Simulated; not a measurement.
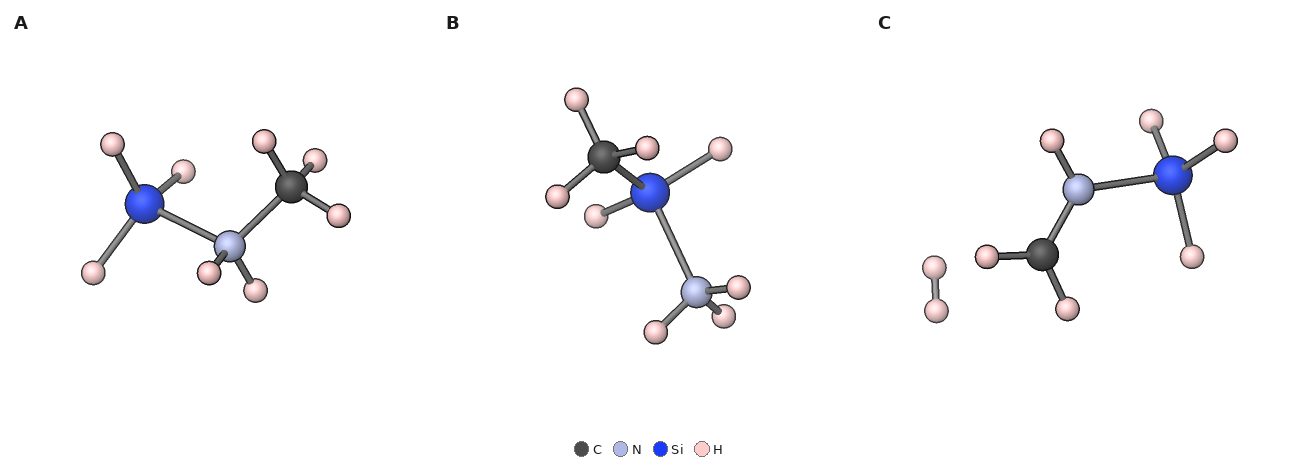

3 stationary structures of one formula. State: charge +1, singlet. Geometries: PBE0-D4/def2-TZVP. Electronic energies: PBE-D4/def2-TZVPP, without zero-point energy. No frequency run is at hand to confirm each as a minimum. Each is one conformer, not always the lowest.

Question: Rank them by energy, lowest first.

Answer: B is lowest; A lies 0.846 eV above it, C lies 2.417 eV above it.

Run times: 3 timed runs behind this (PBE-D4/def2-TZVPP; inputs of 11 atoms) took 2.7 to 2.9 s of wall time each, on 2 threads of Intel Xeon. The hosts were shared with other jobs. The program was a development build.
